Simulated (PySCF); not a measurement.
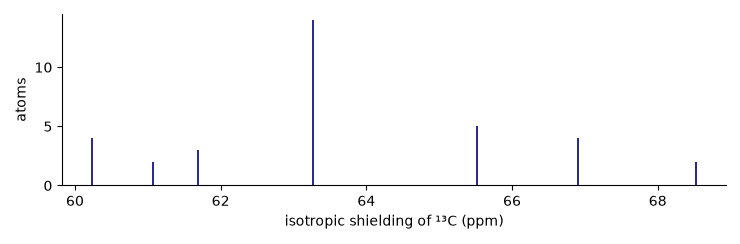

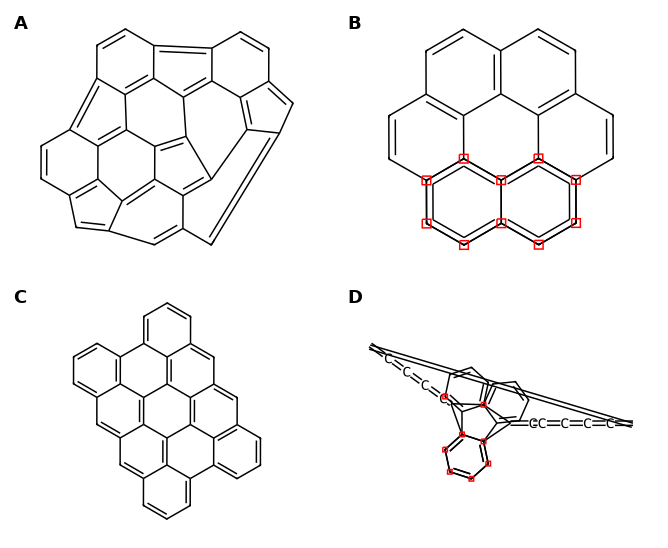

The sticks are computed shieldings of one of the molecules, for one fixed geometry (GFN2-xTB) without averaging over rotations. Low shielding means a high chemical shift. Method: GIAO KT3/pcSseg-1 NMR shielding, non-relativistic, gas phase (PySCF 2.14.0).

Question: Which molecule gives this pattern?

Answer: B, `c1ccc2c(c1)ccc1ccc3ccc4ccc5ccc6ccc7ccccc7c6c5c4c3c12`. Its 34 C atoms give lines at 60.2 (4 atoms), 61.1 (2 atoms), 61.7 (3 atoms), 63.3 (14 atoms), 65.5 (5 atoms), 66.9 (4 atoms), 68.5 (2 atoms) ppm.

Run times: 4 timed runs behind this (KT3/pcSseg-1 NMR shielding) took 64 s to 1.9 min of wall time each, on 2 threads of Arm Neoverse N1 or Arm Neoverse V2. Shared hosts.
